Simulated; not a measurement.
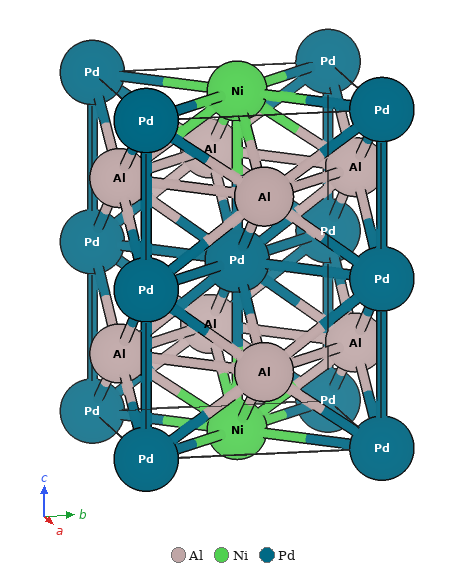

Ball-and-stick drawing of the structure, looking slightly off an axis. Atoms at the boundary of the conventional unit cell (the box) are drawn once for each face, edge or corner they touch. Cell: a = 4.28 Å, b = 4.28 Å, c = 6.12 Å, α = 90.00°, β = 90.00°, γ = 90.00°.

The cell started as a structure type filled with these elements by a generator (whether the compound takes this form wasn't checked). Earlier steps of the study, as a rule a relaxation of our own, may have changed the cell and positions, so they can lie some per cent off the listed ones. It went into a calculation with the program.

State composition, symmetry and coordination.

The stoichiometry is Al4NiPd3. Space group P4/mmm (No. 123), lattice primitive tetragonal. Counting shared atoms by their share gives 4 Al, 1 Ni, 3 Pd, or 8 atoms. Numbers of contacts at bonding distance: Al 13, Ni 14 and Pd 14.

The numbers come from DFT r2SCAN, scalar-relativistic, plane waves, PAW, using a cutoff energy of 500 eV, a 10×10×6 sampling of the Brillouin zone, Gaussian smearing of 0.1 eV, no spin polarisation (a spin-restricted run, not always the ground state).

Is it conducting or gapped at this level?

A metal: bands cross the Fermi level.

What net charge does each kind of atom have (Bader)?

Al +1.74 e; Ni -1.30 e; Pd -2.21 to -1.66 e.

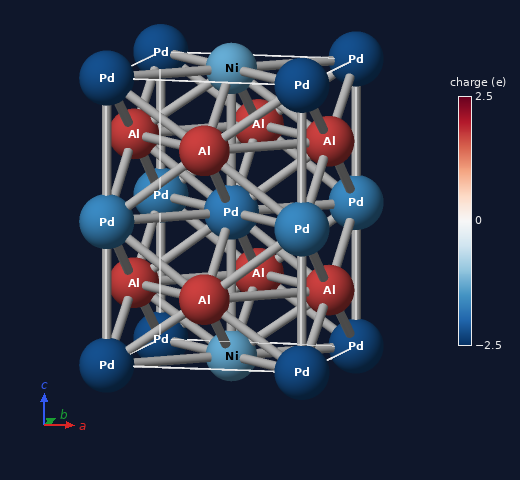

The atoms coloured by those charges. The run's cell of 8 atoms is drawn.

Is this the relaxed geometry?

No. The largest force is 0.01 eV/Å. The pressure is -4.1 GPa, so the cell would contract.

Run time: the r2SCAN single point behind this (8 atoms in its input) took 30 s (wall time) on 4 threads of AMD EPYC 9R45 (Zen 5), with a peak memory of 1.3 GiB. Launch command: `dft run input.yaml --threads 4 --pin off --max-ram 8192MiB --backend cpu --events-out ev --progress --plain --runs-dir out`. The host was shared with other jobs. The program was a development build.
